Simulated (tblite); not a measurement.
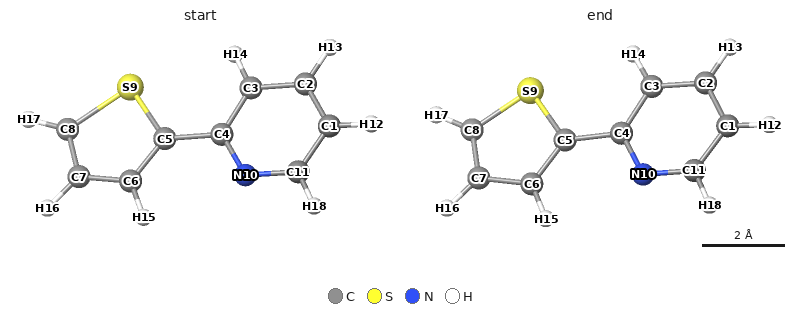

The structure of C9H7NS before (left) and after (right) a relaxation, at one scale.

A ball-and-stick model, seen at a tilt.

Computed with tblite, GFN2-xTB geometry optimisation, gas phase. 

Describe what moved and what it gained.

Answer. The atom that moves furthest after the best rigid fit is H17 (0.22 Å). Largest moves by element: H 0.22 Å, C 0.12 Å, S 0.10 Å, N 0.06 Å. Near-neighbour distances that change, for instance: C8–S9 1.843 → 1.716 Å, C6–C7 1.361 → 1.407 Å, C5–S9 1.782 → 1.738 Å, N10–C11 1.357 → 1.317 Å. Bond angles that change, for instance: S9–C8–H17 127.2° → 119.2°, C5–C4–N10 120.9° → 115.9°, C7–C8–S9 107.5° → 112.3°. The energy falls by 11.8 kcal/mol in 22 geometry steps. Cost: 0.54 s on 2 threads of Intel(R) Xeon(R) Processor @ 2.50GHz, with other jobs on the host.
